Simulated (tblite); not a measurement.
# CH6BFSi (SMILES FBC[SiH3]): GFN2-xTB

Aim: the energy difference between two shapes of CH6BFSi at GFN2-xTB, from 2 runs. Input form: a Python script.

Program for the calculation: tblite 0.8.0.

31 further runs of the same task are left out: 31 set aside as unsound or not needed.

## 1. The structure to begin with

The species is CH6BFSi (10 atoms), meant as a singlet with charge 0. SMILES: `FBC[SiH3]`. The shape was relaxed beforehand at GFN2-xTB. This is one conformer, not always the lowest.

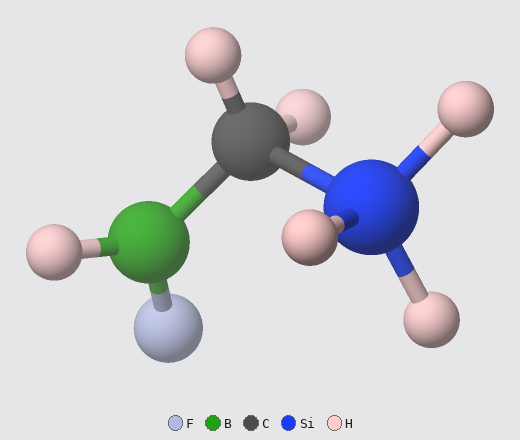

Viewed from a chosen angle; fluorine light blue, boron green, carbon dark grey, silicon blue, hydrogen pink.

## 2. The harmonic vibrations at GFN2-xTB

The input, molecule.xyz:

```xyz
10

F     -1.371389     0.017562    -1.954934
B     -0.925695     0.776734    -0.966676
C      0.483519     0.506136    -0.379588
Si     0.356181    -0.848586     0.971137
H     -1.677513     1.588231    -0.567171
H      1.176197     0.129342    -1.131333
H      0.929745     1.385306     0.080220
H     -0.165964    -2.091681     0.403020
H     -0.515480    -0.393973     2.057247
H      1.710419    -1.069070     1.488068
```

The input, run.py:

```python
import json
import numpy as np
from tblite.interface import Calculator
from tblite.interface import symbols_to_numbers
from ase.data import atomic_masses

symbols = list(map(str, np.loadtxt("molecule.xyz", skiprows=2, usecols=0, dtype=str, ndmin=1)))
numbers = np.array(symbols_to_numbers(symbols))
positions = np.loadtxt("molecule.xyz", skiprows=2, usecols=(1, 2, 3), ndmin=2) / 0.52917721

calc = Calculator("GFN2-xTB", numbers, positions, charge=0, uhf=0)
calc.set("verbosity", 0)
calc.set("accuracy", 0.01)
res = calc.singlepoint()
h = 0.005  # bohr
n = positions.size
H, D = np.zeros((n, n)), np.zeros((n, 3))
for a in range(n):
    g, d = [], []
    for sign in (1, -1):
        x = positions.ravel().copy()
        x[a] += sign * h
        calc.update(x.reshape(-1, 3))
        y = calc.singlepoint()
        g.append(y.get('gradient').ravel())
        d.append(y.get('dipole'))
    H[a], D[a] = (g[0] - g[1]) / (2 * h), (d[0] - d[1]) / (2 * h)
mass = np.repeat(atomic_masses[numbers], 3)
H = (H + H.T) / 2 / np.sqrt(np.outer(mass, mass))
# project out translations and rotations
com = positions - atomic_masses[numbers] @ positions / atomic_masses[numbers].sum()
T = [np.tile(v, len(numbers)) for v in np.eye(3)] + [np.cross(com, v).ravel() for v in np.eye(3)]
U, sv, _ = np.linalg.svd((np.array(T) * np.sqrt(mass)).T)
Q = U[:, (sv > 1e-3 * sv.max()).sum():]
w, V = np.linalg.eigh(Q.T @ H @ Q)
freq = np.sign(w) * np.sqrt(np.abs(w)) * 5140.487
inten = (((Q @ V).T / np.sqrt(mass)) @ D) ** 2
inten = inten.sum(axis=1) * 974.88
print(f"E = {res.get('energy'):.8f} Eh, max gradient {np.abs(res.get('gradient')).max():.2e} Eh/bohr")
print("mode   frequency/cm^-1   IR/(km/mol)")
for i, (v, s) in enumerate(zip(freq, inten), 1):
    print(f"{i:4d} {v:14.2f} {s:14.3f}")
zpe = freq[freq > 0].sum() / 2 / 219474.63
print(f"imaginary modes: {(freq < -10).sum()}, zero-point energy {zpe:.6f} Eh = {zpe * 627.5095:.4f} kcal/mol")
out = {k: np.asarray(res.get(k)).tolist() for k in ("energy", "gradient", "charges", "dipole", "orbital-energies", "orbital-occupations")}
out.update(symbols=symbols, positions=(positions * 0.529177210903).tolist(), frequencies=freq.tolist(), intensities=inten.tolist(), zpe=zpe)
json.dump(out, open("results.json", "w"))
```

Run with:

```sh
$ python run.py
```

What it wrote:

```text
E = -12.93790971 Eh, max gradient 1.30e-05 Eh/bohr
mode   frequency/cm^-1   IR/(km/mol)
   1          82.42          0.944
   2         106.55          0.309
   3         197.73          0.403
   4         376.76          8.125
   5         510.14         38.592
   6         539.23         31.826
   7         665.05          5.572
   8         751.38         13.472
   9         774.64         57.845
  10         782.36        284.400
  11         790.57        226.877
  12         795.19        419.220
  13         944.19         49.633
  14        1046.88         27.644
  15        1054.30         19.214
  16        1106.94        221.297
  17        1279.03        404.066
  18        1456.28          6.332
  19        2246.61        340.396
  20        2258.37        306.413
  21        2275.39        248.751
  22        2596.70        162.141
  23        2994.64         27.841
  24        3009.35         26.816
imaginary modes: 0, zero-point energy 0.065248 Eh = 40.9440 kcal/mol
```

Wall time 0.95 s (1 thread of Intel Xeon at 2.50GHz (Skylake/Cascade Lake), shared host).

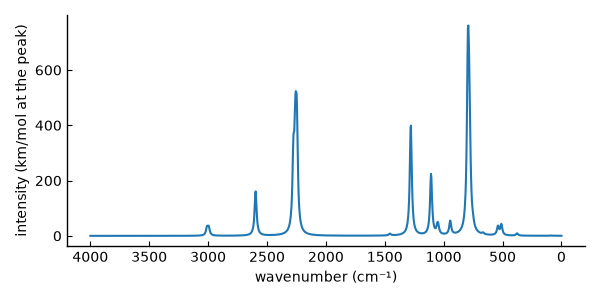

Harmonic infrared spectrum, unscaled, lines broadened by 10 cm⁻¹.

## 3. The distorted shape: energy and gradient at GFN2-xTB

The input, input.xyz:

```xyz
10

F     -2.486030    -0.358871    -0.791161
B     -0.921280     0.829290    -1.019880
C      0.416130     0.536270    -0.252670
Si     0.398230    -0.964510     0.919920
H     -1.078480     1.736320    -1.755830
H      1.216280     0.413540    -0.987070
H      0.704080     1.432370     0.302870
H      0.113260    -2.183200     0.160720
H     -0.609650    -0.764710     1.963080
H      1.725900    -1.072550     1.536250
```

The input, xtb_job.py:

```python
import json
import numpy as np
from tblite.interface import Calculator
from tblite.interface import symbols_to_numbers

symbols = list(map(str, np.loadtxt("input.xyz", skiprows=2, usecols=0, dtype=str, ndmin=1)))
numbers = np.array(symbols_to_numbers(symbols))
positions = np.loadtxt("input.xyz", skiprows=2, usecols=(1, 2, 3), ndmin=2) / 0.5291772

calc = Calculator("GFN2-xTB", numbers, positions, charge=0, uhf=0)
calc.set("accuracy", 0.1)
calc.add("spin-polarization", 1.0)
wfn = calc.singlepoint()

print(f"E(total): {wfn.get('energy'):.8f} Eh")
eps = np.atleast_2d(wfn.get("orbital-energies")) * 27.211386
occ = np.atleast_2d(wfn.get("orbital-occupations"))
filled = occ.sum(axis=0) if eps.shape[0] == 1 else occ[0]
homo = np.nonzero(filled > 0.5)[0].max()
print("  MO   occupation   energy/eV")
for i in range(max(0, homo - 4), min(eps.shape[1], homo + 5)):
    print(f"{i + 1:4d} {filled[i]:10.4f} {eps[0, i]:12.4f}")
mu = wfn.get("dipole") * 2.541746
print(f"Dipole moment: {np.linalg.norm(mu):.4f} D, components " + " ".join(f"{c:.4f}" for c in mu))
q = wfn.get("charges")
g = wfn.get("gradient")
print("atom     charge      dE/dx        dE/dy        dE/dz   (Eh/bohr)")
for i, s in enumerate(symbols):
    print(f"{s:<2}{i + 1:<3} {q[i]:9.4f} {g[i, 0]:12.7f} {g[i, 1]:12.7f} {g[i, 2]:12.7f}")
print(f"gradient norm {np.linalg.norm(g):.6f} Eh/bohr")
out = {k: np.asarray(wfn.get(k)).tolist() for k in ("energy", "gradient", "charges", "dipole", "orbital-energies", "orbital-occupations")}
out.update(symbols=symbols, positions=(positions * 0.529177210903).tolist())
json.dump(out, open("results.json", "w"))
```

Run with:

```sh
$ python xtb_job.py
```

What it wrote:

```text
------------------------------------------------------------
  cycle        total energy    energy error   density error
------------------------------------------------------------
      1     -12.53537166242  -1.2630865E+01   2.3339928E-01
      2     -12.69251716340  -1.5714550E-01   1.4221632E-01
      3     -12.71121577990  -1.8698617E-02   8.8328667E-02
      4     -12.81038794019  -9.9172160E-02   5.9560290E-02
      5     -12.84086018995  -3.0472250E-02   3.3000196E-02
      6     -12.84156876006  -7.0857011E-04   2.1918055E-02
      7     -12.84374851665  -2.1797566E-03   1.0748276E-02
      8     -12.84468347850  -9.3496185E-04   2.5583210E-03
      9     -12.84467447440   9.0041004E-06   1.6307579E-03
     10     -12.84469722371  -2.2749313E-05   9.8153877E-04
     11     -12.84470471240  -7.4886841E-06   1.2764822E-04
     12     -12.84470482245  -1.1005224E-07   4.9562453E-05
     13     -12.84470484670  -2.4245598E-08   1.6885435E-05
     14     -12.84470484912  -2.4271092E-09   7.5218691E-06
     15     -12.84470485019  -1.0641621E-09   1.8978381E-06
------------------------------------------------------------

 total:                                   0.016 sec
E(total): -12.84470485 Eh
  MO   occupation   energy/eV
   8     1.0000     -11.7904
   9     1.0000     -11.7745
  10     1.0000     -11.3835
  11     1.0000     -11.1423
  12     1.0000     -11.0484
  13     0.0000      -8.2539
  14     0.0000      -6.4620
  15     0.0000      -5.1446
  16     0.0000      -5.0243
Dipole moment: 4.3567 D, components 3.9022 1.9296 0.1749
atom     charge      dE/dx        dE/dy        dE/dz   (Eh/bohr)
F 1     -0.4350   -0.0609687   -0.0448641    0.0079207
B 2      0.3707    0.0264893    0.0288890   -0.0101474
C 3     -0.2411    0.0200332   -0.0005791    0.0087966
Si4      0.4654    0.0040838    0.0078499   -0.0043749
H 5     -0.0424    0.0088643    0.0116461   -0.0051270
H 6      0.0633    0.0020339    0.0008179    0.0012478
H 7      0.0616    0.0025556   -0.0002621    0.0002790
H 8     -0.0736   -0.0010341   -0.0014808    0.0000954
H 9     -0.0750   -0.0013561   -0.0009360    0.0008045
H 10    -0.0939   -0.0007013   -0.0010809    0.0005052
gradient norm 0.090942 Eh/bohr
```

It took 0.35 s on 1 thread of Intel Xeon at 2.50GHz (Skylake/Cascade Lake), shared host.

## 4. Results

Level: GFN2-xTB.

| quantity | value |
| --- | --- |
| first shape: total energy | -12.93791 Eh |
| first shape: dipole moment | 1.54 D |
| first shape: HOMO energy | -11.00 eV |
| first shape: LUMO energy | -6.27 eV |
| first shape: HOMO–LUMO gap | 4.73 eV |
| first shape: largest force on an atom | 0.001 eV/Å |
| first shape: lowest harmonic wavenumber | 82 cm⁻¹ |
| first shape: highest harmonic wavenumber | 3009 cm⁻¹ |
| first shape: zero-point energy | 171.3 kJ/mol |
| distorted shape: total energy | -12.84470 Eh |
| distorted shape: dipole moment | 4.36 D |
| distorted shape: HOMO energy | -11.05 eV |
| distorted shape: LUMO energy | -8.25 eV |
| distorted shape: HOMO–LUMO gap | 2.79 eV |
| distorted shape: largest force on an atom | 3.914 eV/Å |
| energy change with the atoms displaced | 2.536 eV |

**Reading.** With the atoms displaced the energy rises by 2.54 eV (245 kJ/mol). All 24 modes (first shape) are real, so the shape is a minimum at this level. Mulliken charges (first shape) run from -0.28 on F1 to +0.46 on Si4. Mulliken charges (distorted shape) run from -0.43 on F1 to +0.47 on Si4.
